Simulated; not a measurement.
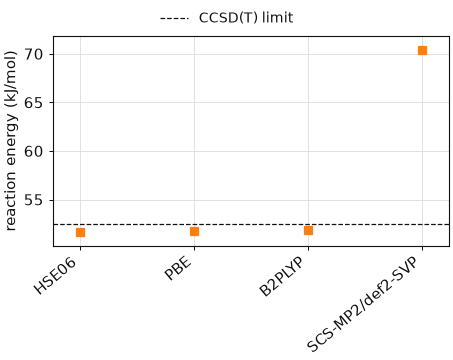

Electronic reaction energy of GaSiH₅O₄ (O[Si](O)(O)[O][GaH2]) + BNH₄ (BN) → GaBNH₅ (B[NH][GaH2]) + SiH₄O₄ (O[Si](O)(O)O) (SMILES in brackets) at several levels (functionals in def2-TZVPP unless a basis is named), isolated molecules at PBE0-D4 triple-zeta geometries, minima by their frequencies, no zero-point or thermal terms. The line is frozen-core CCSD(T) at the basis limit (MP2 extrapolated from triple and quadruple zeta, plus CCSD(T) less MP2 in a smaller set). B2PLYP holds a correlation term that converges slowly with the basis, so part of the distance to the limit is basis error. No dispersion term is added to B2PLYP. The distance of SCS-MP2/def2-SVP to the limit includes basis error.

### Which level comes closest to the line (CCSD(T) limit), and which misses most?

Closest B2PLYP (51.9 kJ/mol), against 52.5 kJ/mol; farthest SCS-MP2/def2-SVP (70.4 kJ/mol).

### What range do the values span, the line included?

From 51.7 kJ/mol (HSE06) to 70.4 kJ/mol (SCS-MP2/def2-SVP).

Known limits of this run: no scalar relativity up to krypton; outer-core shells are correlated without core-valence functions, which makes the correlated values less sure; one conformer of each flexible molecule.
